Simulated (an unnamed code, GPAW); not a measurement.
# STM contrast on 1T-VBrI bilayer, AA, part 2 of 3

Wanted: filled- and empty-state images of 1T-VBrI bilayer, AA, with its work function.

GPAW 26.7.0 and the unnamed code; unnamed-code plane waves; layer without images along its normal, relaxation of atoms and in-plane cell, with D3(BJ) dispersion (the session's first sound run).

So far. Step 2 (Relaxation): The relaxation lowered the energy of the cell by 0.0827 eV.

## 3. The slab's potential

With the geometry fixed, the planar mean of the potential gives the vacuum level on each side.

This step: GPAW, PAW setups; slab in vacuum (GPAW 26.7.0).

The cell differs from the one that the last finished run ended in (c 43.092 → 27.337 Å).

Input file run.py:

```python
import json
import numpy as np
from ase import Atoms
from ase.dft.stm import STM
from gpaw import GPAW, PW

slab = Atoms(
    ['I', 'V', 'Br', 'I', 'V', 'Br'],
    positions=[
        [1.95921, 1.13115, 9.00000],
        [-0.00000, 0.00000, 10.64193],
        [-0.00000, 2.26230, 12.02773],
        [1.95921, 1.13115, 15.30480],
        [0.00000, -0.00000, 16.93570],
        [-0.00000, 2.26230, 18.33743]],
    cell=[[3.91842, -0.0, -0.0], [-1.95921, 3.39345, 0.0], [-0.0, 0.0, 27.3374]],
    pbc=[True, True, False],
    magmoms=[0.0, 1.0, 0.0, 0.0, -1.0, 0.0])

slab.calc = GPAW(mode=PW(400), xc='PBE', kpts={'size': (9, 9, 1), 'gamma': True},
                 occupations={'name': 'fermi-dirac', 'width': 0.05}, nbands='140%',
                 convergence={'density': 1e-05}, maxiter=200,
                 poissonsolver={'dipolelayer': 'xy'},
                 symmetry={'tolerance': 1e-3}, txt='slab.txt')
result = {}
energy = slab.get_potential_energy()
fermi = slab.calc.get_fermi_level()
v = slab.calc.get_electrostatic_potential().mean((0, 1)) - fermi
n = slab.calc.get_pseudo_density().mean((0, 1))
L = slab.cell[2, 2]
z = np.arange(len(v)) * L / len(v)
low, high = slab.positions[:, 2].min(), slab.positions[:, 2].max()
below, above = np.interp([low - 6.8, high + 6.8], z, v)
slopes = [np.interp(x, z, np.gradient(v, z)) for x in (low - 6.8, high + 6.8)]
eps = np.array([[slab.calc.get_eigenvalues(k, s) for k in range(len(slab.calc.get_ibz_k_points()))]
                for s in range(slab.calc.get_number_of_spins())]) - fermi
top, bottom = eps[eps < 0].max(), eps[eps > 0].min()
dipole = slab.get_dipole_moment()[2]
print(f'energy {energy:.4f} eV, Fermi level {fermi:.4f} eV, dipole {dipole:.5f} e A')
print(f'potential 6.8 A off the faces, from the Fermi level: lower {below:.4f} eV, upper {above:.4f} eV')
print(f'slope of the potential there: lower {slopes[0]:.5f}, upper {slopes[1]:.5f} eV/A')
print(f'nearest levels on the mesh: {top:.4f} and {bottom:.4f} eV')
print('magnetic moment', round(slab.get_magnetic_moment(), 3))
result.update(energy=energy, fermi=fermi, dipole=dipole, below=below, above=above, slopes=slopes, edges=[top, bottom],
              z=z.tolist(), v=v.tolist(), n=n.tolist(), positions=slab.positions.tolist(),
              forces=slab.get_forces(apply_constraint=False).tolist(), moments=slab.get_magnetic_moments().tolist())

# Images need the states of the whole zone, up to time reversal
slab.calc = slab.calc.fixed_density(symmetry={'point_group': False}, txt='states.txt',
                                    convergence={'bands': 'CBM+1.8'})
stm = STM(slab)
result['stm'] = []
for bias in [-2.0, -1.0, 1.5]:
    height = high + 3.5
    current = stm.get_averaged_current(bias, height)
    x, y, h = stm.scan(bias, current)
    i, f = divmod(height / L * stm.ldos.shape[2], 1)
    I = abs((1 - f) * stm.ldos[:, :, int(i)] + f * stm.ldos[:, :, int(i) + 1])
    print(f'bias {bias} V: mean current at 3.5 A {current:.4e}, corrugation {np.ptp(h):.4f} A')
    result['stm'].append(dict(bias=bias, current=current, h=(h - high).tolist(), I=I.tolist()))
json.dump(result, open('result.json', 'w'))
```

On the command line:

```
> OMP_NUM_THREADS=1 OPENBLAS_NUM_THREADS=1 python run.py
```

Numbers of over 12 decimals in the logs are rounded to 6 here.

The log of the run:

```text
energy -27.0144 eV, Fermi level 0.5894 eV, dipole -0.05462 e A
potential 6.8 A off the faces, from the Fermi level: lower 3.4609 eV, upper 4.2072 eV
slope of the potential there: lower -0.00004, upper 0.00002 eV/A
nearest levels on the mesh: -0.4526 and 0.4185 eV
magnetic moment 0.0
bias -2.0 V: mean current at 3.5 A 7.5904e-06, corrugation 0.4599 A
bias -1.0 V: mean current at 3.5 A 6.0703e-06, corrugation 0.4297 A
bias 1.5 V: mean current at 3.5 A 3.2837e-05, corrugation 0.1722 A
```

Numbers from this step:

```
dipole along the normal                    : -0.05462 e·Å
levels nearest the Fermi level on the mesh : -0.4526, 0.4185 eV from the Fermi level
upper work function                        : 4.207 eV
lower work function                        : 3.461 eV
site moments                               : -0.03501, 2.520, -0.01992, 0.03502, -2.521, 0.02010 μB
corrugation -2                             : 0.4599 Å
corrugation -1                             : 0.4297 Å
corrugation 1.5                            : 0.1722 Å
upper ionisation energy                    : 4.660 eV
sum of the site moments                    : 0 μB
```

The electrostatic potential energy of an electron (without an applied field's), less the Fermi level, planar mean oscillates, so the rows of the table below give means over windows of 2 Å about each position, cut where the curve ends. Its maxima inside the range that stand out by 2 % of the span (Å: eV): 9.9: -4.65, 11.3: -5.59, 13.6: 3.13, 16.2: -4.39, 17.6: -5.01. Its minima: 9.0: -18.3, 10.7: -9.65, 12.0: -13.0, 15.3: -18.0, 17.0: -9.24, 18.3: -12.5.

Electrostatic potential energy of an electron (without an applied field's), less the Fermi level, planar mean against z; means over each step:

| z (Å) | electrostatic potential energy of an electron (without an applied field's), less the Fermi level, planar mean (eV) |
| --- | --- |
| 0 | 3.53 |
| 2 | 3.46 |
| 4 | 3.46 |
| 6 | 3.43 |
| 8 | -3.10 |
| 10 | -9.15 |
| 12 | -6.80 |
| 14 | -0.0707 |
| 16 | -10.0 |
| 18 | -7.69 |
| 20 | 3.38 |
| 22 | 4.21 |
| 24 | 4.21 |
| 26 | 4.21 |

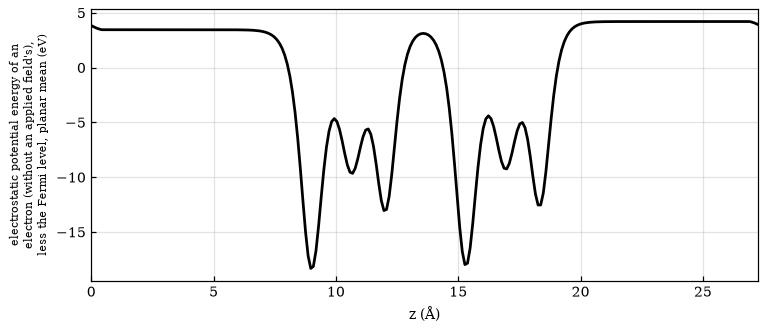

Electrostatic potential energy of an electron (without an applied field's), less the Fermi level, planar mean, plotted against z.

The pseudo valence density, planar mean oscillates, so the rows of the table below give means over windows of 2.14 Å about each position, cut where the curve ends. Its maxima inside the range that stand out by 2 % of the span (Å: e/Å³): 8.5: 0.289, 9.6: 0.337, 10.7: 1.18, 14.7: 0.282, 15.8: 0.341, 16.9: 1.15. Its minima: 9.0: 0.145, 9.8: 0.305, 13.7: 0.0362, 15.4: 0.160, 16.2: 0.308.

Pseudo valence density, planar mean against z; means over each step:

| z (Å) | pseudo valence density, planar mean (e/Å³) |
| --- | --- |
| 3.21 | 0 |
| 5.35 | 2.3e-4 |
| 7.49 | 0.0815 |
| 9.63 | 0.423 |
| 11.77 | 0.418 |
| 13.91 | 0.122 |
| 16.05 | 0.469 |
| 18.19 | 0.365 |
| 20.33 | 0.0197 |
| 22.47 | 2.4e-5 |

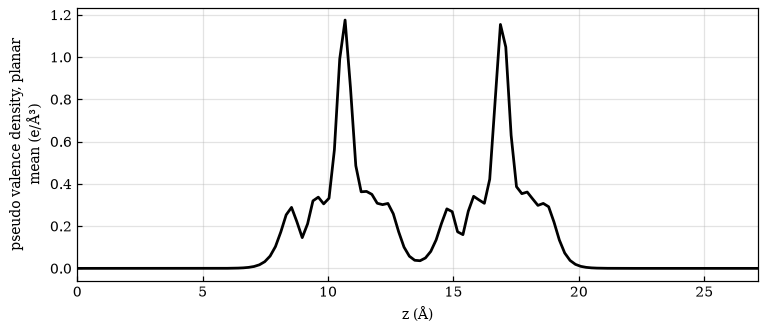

Pseudo valence density, planar mean, plotted against z.

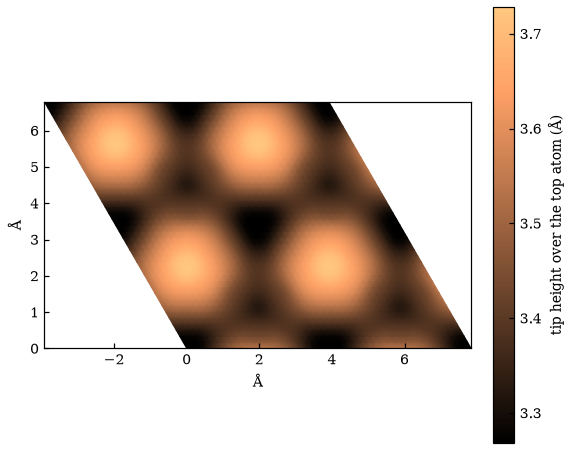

Tip height over the top atom over a1 and a2. Sample bias -2 V, constant current at the mean current 3.5 Å over the top atom. The cell is repeated, with its origin at the lower left corner.

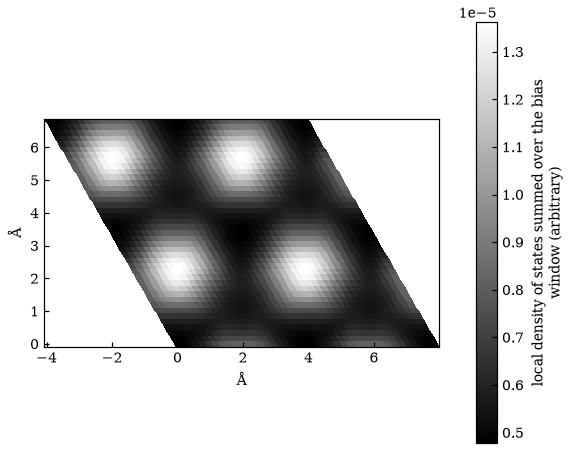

Local density of states summed over the bias window over a1 and a2. Sample bias -2 V, constant height 3.5 Å over the top atom. The cell is repeated, with its origin at the lower left corner.

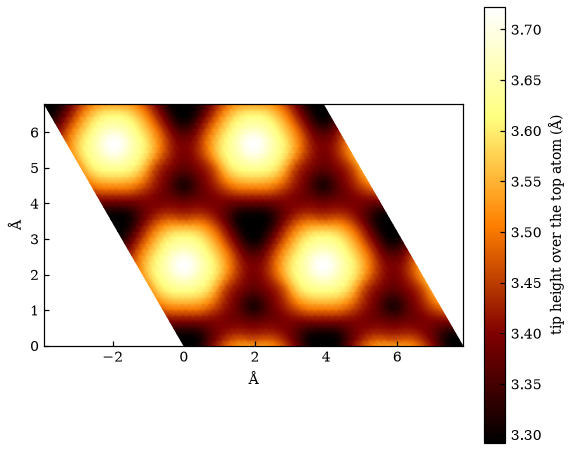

Tip height over the top atom over a1 and a2. Sample bias -1 V, constant current at the mean current 3.5 Å over the top atom. The cell is repeated, with its origin at the lower left corner.

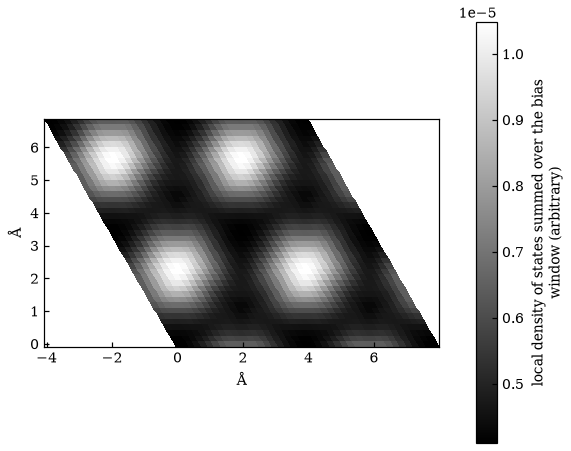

Local density of states summed over the bias window over a1 and a2. Sample bias -1 V, constant height 3.5 Å over the top atom. The cell is repeated, with its origin at the lower left corner.

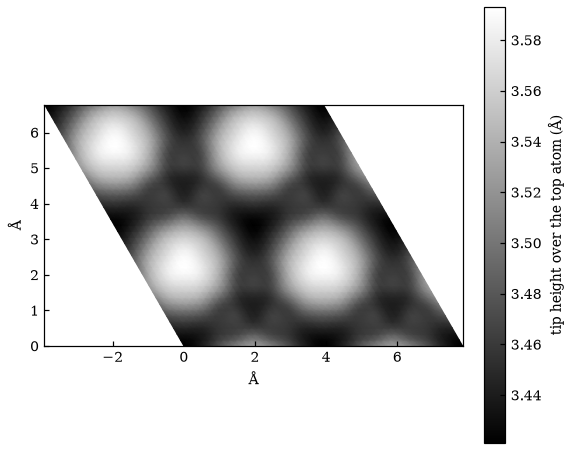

Tip height over the top atom over a1 and a2. Sample bias 1.5 V, constant current at the mean current 3.5 Å over the top atom. The cell is repeated, with its origin at the lower left corner.

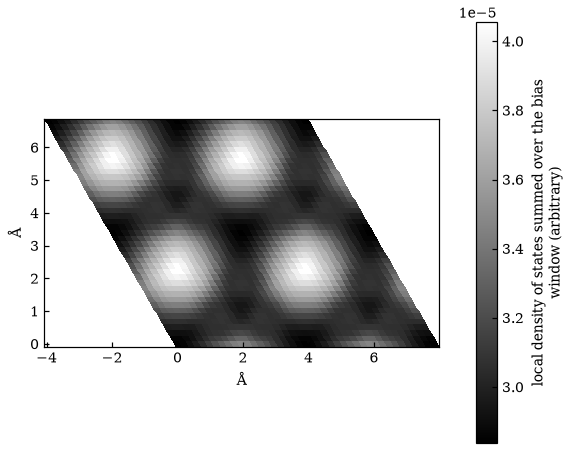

Local density of states summed over the bias window over a1 and a2. Sample bias 1.5 V, constant height 3.5 Å over the top atom. The cell is repeated, with its origin at the lower left corner.

Force by atom:

| atom | x (eV/Å) | y (eV/Å) | z (eV/Å) | size |
| --- | --- | --- | --- | --- |
| I1 | 0.000 | 0.000 | -0.145 | 0.145 |
| V2 | 0.000 | 0.000 | -0.022 | 0.022 |
| Br3 | 0.000 | 0.000 | 0.003 | 0.003 |
| I4 | 0.000 | 0.000 | -0.011 | 0.011 |
| V5 | 0.000 | 0.000 | 0.074 | 0.074 |
| Br6 | 0.000 | 0.000 | 0.102 | 0.102 |

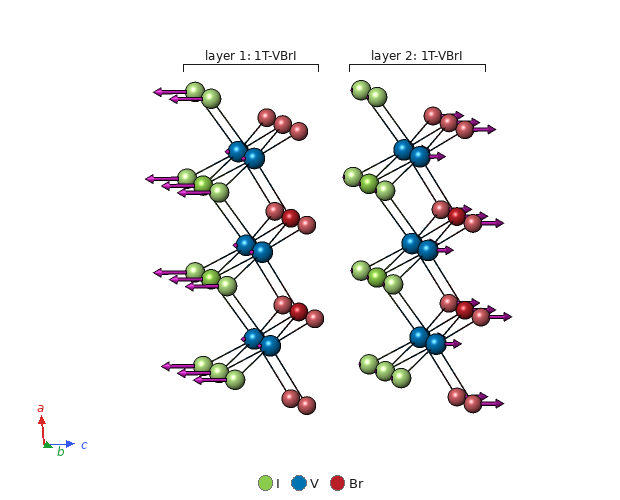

Force as arrows, the longest 0.145 eV/Å. 2×1×1 cells are drawn. Some periodic images of atoms are drawn too.

The layer is gapped, so the Fermi level lies somewhere inside the gap, set by smearing and numerics, and these work functions are no property of the material; the band edges below the vacuum level are. The potential is flat to 3.6e-5 eV/Å where it is read, so the vacuum is wide enough. The geometry is the other program's minimum (found with a dispersion term); here the largest force on a free atom is 0.15 eV/Å.

## 4. A second plane-wave code

A second program with its own datasets checks the number independently.

This step: unnamed-code plane waves; slab in vacuum with a dipole correction (unnamed code).

Input file input.yaml:

```yaml
crystal:
  lattice:
    - [3.9184199948, 0.0, 0.0]
    - [-1.9592099974, 3.3934512582, 0.0]
    - [0.0, 0.0, 43.091524346]
  atoms:
    - { symbol: I, position: [0.6666666667, 0.3333333333, 0.2127977197] }
    - { symbol: V, position: [0.0, 0.0, 0.2509009857], spin: 1.0 }
    - { symbol: Br, position: [0.3333333333, 0.6666666667, 0.2830604737] }
    - { symbol: I, position: [0.6666666667, 0.3333333333, 0.3591095918] }
    - { symbol: V, position: [0.0, 0.0, 0.3969570009], spin: -1.0 }
    - { symbol: Br, position: [0.3333333333, 0.6666666667, 0.4294860922] }
magnetization:
  spin_polarized: true
kpoints:
  mp_grid: { grid: [9, 9, 1] }
hamiltonian:
  xc: pbe
scf:
  occupations: { method: fermi_dirac, width: 0.05 }
efield:
  axis: 3
  dipole_correction: true
  ramp_width: 0.05
output:
  forces: true
  band_densities:
    - { e_range: [-2.0, 0] }
    - { e_range: [-1.0, 0] }
    - { e_range: [0, 1.5] }
  write_potential: true
  write_density: true
  volumetric_format: npy
  elf: true
```

On the command line:

```
> dft run input.yaml --threads 4 --pin off --max-ram 8192MiB --backend cpu --events-out ev --progress --plain --runs-dir out
```

The log of the run:

```text
[...]
Crystal: 6 atoms, lattice volume = 572.987 Å³
Basis set: ecut = 420 eV, 11341 PW (Γ), exchange–correlation on 54×54×600 points (8 copies of the dense FFT grid, shifted against one another)
Bands: 46, of which v1, the nominal top of the filled ones, is band 37 counted from 1 (36 counted from 0)
Symmetry: 6 space group operations
k-points: 12 of 81 (time reversal used)
[...]
Starting moments: Σ|m| = 2 μB on 2 of 6 sites
[...]
SCF iter   1: F=—  HF=-26420.014578 eV  |F-HF|=—  |Δ(HF+E_count)|=         —  Δρ=3.40e-2 (↑3.40e-2 ↓3.40e-2)  dr2=2.28e0  dr2_m=5.64e0  M=0.000 μB ∫|m|=6.176 μB  β_m=0.30  ethr=2.97e-3  p=0.000 e·Å  D=1.95e-6 V/Å  ΔV_dip=-0.00 eV  dr2_dipole=4.75e-2  V_vac-E_F(+/−)=4.54/4.54 eV  ⟨swp⟩=1.0  Hψ=7421  notcnv=0
[...]
efield: sawtooth ramp at fractional position 0.7961 (placed from the atoms, in the widest stretch of the axis that holds none; the zero of the levels goes with the place), width 0.0500; the density the first Hamiltonian is built on has a dipole p = 0.000 e·Å; the dipole correction subtracts the counter field D = 1.95e-6 V/Å, which shifts the + side's vacuum level by -0.00 eV against the − side's; the planar-averaged density in the ramp window peaks in size at 5.8e-6 e/Å³
[...]
SCF iter   2: F=—  HF=-26420.372450 eV  |F-HF|=—  |Δ(HF+E_count)|=   3.58e-1  Δρ=2.28e-2 (↑2.28e-2 ↓2.26e-2)  dr2=5.56e-1  dr2_m=2.53e0  M=0.008 μB ∫|m|=6.159 μB  β_m=0.30  ethr=2.97e-3  p=-0.071 e·Å  D=-2.24e-2 V/Å  ΔV_dip=0.96 eV  dr2_dipole=1.53e-4  V_vac-E_F(+/−)=4.63/3.66 eV  ⟨swp⟩=3.8  Hψ=2153  notcnv=0  defer=18  κ⁻¹=1.0e0(r=1)
density mixer auto → broyden: gapped, with many states about μ (density of states about μ 0.82 of a free-electron gas's, 68 screened modes)
SCF iter   3: F=—  HF=-26420.709384 eV  |F-HF|=—  |Δ(HF+E_count)|=   3.37e-1  Δρ=7.82e-3 (↑7.60e-3 ↓7.82e-3)  dr2=5.94e-2  dr2_m=2.84e-1  M=0.000 μB ∫|m|=6.244 μB  β_m=0.30  ethr=7.52e-4  p=-0.062 e·Å  D=-1.95e-2 V/Å  ΔV_dip=0.84 eV  dr2_dipole=6.64e-4  V_vac-E_F(+/−)=4.26/3.42 eV  ⟨swp⟩=4.0  Hψ=2200  notcnv=0  defer=35  κ⁻¹=6.1e-2(r=2)
[...]
SCF iter  11: F=-26420.775850 eV  HF=-26420.775850 eV  |F-HF|=8.33e-8  |Δ(HF+E_count)|=   2.27e-7  Δρ=1.91e-6 (↑1.82e-6 ↓1.91e-6)  dr2=2.32e-8  dr2_m=1.30e-8  M=0.000 μB ∫|m|=6.355 μB  ethr=1.35e-10  p=-0.055 e·Å  D=-1.73e-2 V/Å  ΔV_dip=0.74 eV  dr2_dipole=1.76e-10  V_vac-E_F(+/−)=4.21/3.47 eV  ⟨swp⟩=19.8  Hψ=10062  notcnv=0
SCF 1 converged in 11 iterations: F = -26420.775850 eV  dr2 = 2.32e-8
[...]
WARN: The output density's exchange-correlation potential varies sharply where the density is thin. Do not read a vacuum level from v_tot or v_xc, or from such a field of the output density. On a cell that repeats whose density bears no net charge and no dipole along the vacuum's axis use v_es (v_loc + v_h of the components); under efield.dipole_correction with no amplitude use v_es + v_field, which holds any externa [...]
this state was not tested for a lower state beside it, because the mixer in use, unlike msr1, does not test its closes by its own steps (another_mixer; see scf.mixing.algorithm and scf.lower_state_search)
NSCF: frozen V_eff on 5 k-points
efield: sawtooth ramp at fractional position 0.7961 (kept from the solve that this one continues, or follows in the run), width 0.0500; the density the first Hamiltonian is built on has a dipole p = -0.055 e·Å; the dipole correction subtracts the counter field D = -1.73e-2 V/Å, which shifts the + side's vacuum level by +0.74 eV against the − side's; the planar-averaged density in the ramp window peaks in size at 5.3e-6 e/Å³
SCF converged after 11 iterations
Magnetization: 0.0001 μB (37.0001 up, 36.9999 down)
Absolute magnetization: 6.3586 μB (∫|ρ↑−ρ↓|, with the PAW one-centre terms)
[...]
Per-site moments (μB) at R_I (Å): [(-0.031258, 1.153078), (2.543570, 1.094366), (-0.013607, 1.094366), (0.030842, 1.150413), (-2.549646, 1.097812), (0.014108, 1.097812)]
Free energy (F): -26420.775850 eV
[...]
Internal energy: -26420.775782 eV  (E = F + TS)
E sigma→0 (E₀):  -26420.775816 eV
Entropy (-TS):   -0.000067 eV (-0.011 meV/atom)
Fermi energy:    -0.218812 eV
Dipole field:    D = -0.017263 V/Å  (p = -0.054665 e·Å, saw-weighted, corrected)
Work function:   Φ+ = 4.2113 eV   Φ− = 3.4673 eV
Levels:          The Fermi level and band energies are counted from a zero that moves with the ramp; work functions are not
[...]
--- Forces (eV/Å), atoms counted from 1 ---
  atom   1  I      0.00000000    -0.00000000    -0.10088068
  atom   2  V     -0.00000000     0.00000000    -0.04691320
  atom   3  Br     0.00000000    -0.00000000    -0.01523466
  atom   4  I     -0.00000000    -0.00000000     0.03249782
  atom   5  V      0.00000000     0.00000000     0.04726232
  atom   6  Br    -0.00000000     0.00000000     0.08321774
  max |Σ_I F_I| component: 5.06e-5 eV/Å
--- Band table (eV; the first three rows and the last of 24) ---
  k-point 0 ↑: bands = [... 33 lower, -2.5932, -1.6459, -1.6459, -1.3720, 0.6606, 0.6606, 1.2043, 1.2043, ... 5 higher]
  k-point 1 ↑: bands = [... 33 lower, -2.7383, -1.6247, -1.4930, -1.2218, 0.3672, 0.6066, 1.1541, 1.3824, ... 5 higher]
  k-point 2 ↑: bands = [... 33 lower, -3.0569, -1.7117, -1.2795, -1.0734, 0.2024, 0.5506, 1.0042, 1.7494, ... 5 higher]
  k-point 11 ↓: bands = [... 33 lower, -3.9765, -1.0764, -0.8282, -0.6847, 0.6350, 1.0258, 1.2389, 1.4086, ... 5 higher]
--- Band densities, each state counted as filled ---
  window                                       electrons  max residual (eV)  cut levels
  e_range: [-2, 0]                   3.000000 + 3.000000             7.0e-9           0
  e_range: [-1, 0]                   1.530864 + 2.308642             7.0e-9           0
  e_range: [0, 1.5]                  2.691358 + 3.469136             3.9e-4           0
```

The job ended after 25 s (4 threads; peak memory 1.4 GiB; 91 s of CPU time).

Numbers from this step:

```
free energy                   : -26420.7758 eV
site moments                  : -0.03126, 2.544, -0.01361, 0.03084, -2.550, 0.01411 μB
upper work function           : 4.211 eV
lower work function           : 3.467 eV
dipole along the normal       : -0.05466 e·Å
dipole field                  : -0.01726 V/Å
vacuum level above            : 3.992 eV
vacuum level below            : 3.249 eV
corrugation e range -2 0 3.5  : 0.4512 Å
decay e range -2 0            : 1.218 Å⁻¹
apparent barrier e range -2 0 : 5.656 eV, hbar² kappa² / 2m (holds the in-plane momentum too)
corrugation e range -1 0 3.5  : 0.4163 Å
decay e range -1 0            : 1.193 Å⁻¹
apparent barrier e range -1 0 : 5.419 eV, hbar² kappa² / 2m (holds the in-plane momentum too)
corrugation e range 0 1.5 3.5 : 0.1584 Å
decay e range 0 1.5           : 1.045 Å⁻¹
```

Electrostatic potential energy of an electron (with the applied field's), less the Fermi level, planar mean against z:

| z (Å) | electrostatic potential energy of an electron (with the applied field's), less the Fermi level, planar mean (eV) |
| --- | --- |
| 0.0 | 3.47 |
| 2.5 | 3.47 |
| 5.0 | 3.47 |
| 7.5 | 3.03 |
| 10.0 | -5.18 |
| 12.5 | -7.94 |
| 15.0 | -3.32 |
| 17.5 | -5.75 |
| 20.0 | 3.83 |
| 22.5 | 4.21 |
| 25.0 | 4.21 |
| 27.5 | 4.21 |
| 30.0 | 4.21 |
| 32.5 | 4.21 |
| 35.0 | 3.97 |
| 37.5 | 3.47 |
| 40.0 | 3.47 |
| 42.5 | 3.47 |

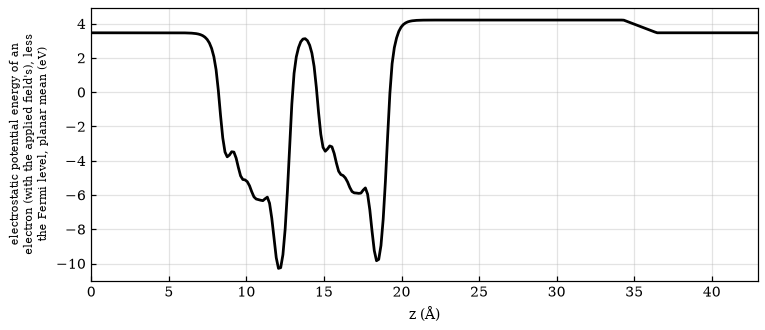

Electrostatic potential energy of an electron (with the applied field's), less the Fermi level, planar mean against z.

(Continued in part 3 of 3.)

[Logs are printed without paths, hosts, clocks, repeated set-up lines and the standing remarks that a program may print on its own settings, such as how far it seeks lower states.]

[Hosts, paths, dates, database ids (printed as entryN), source tags and the programs' standing remarks are cut or masked in the printed files.]
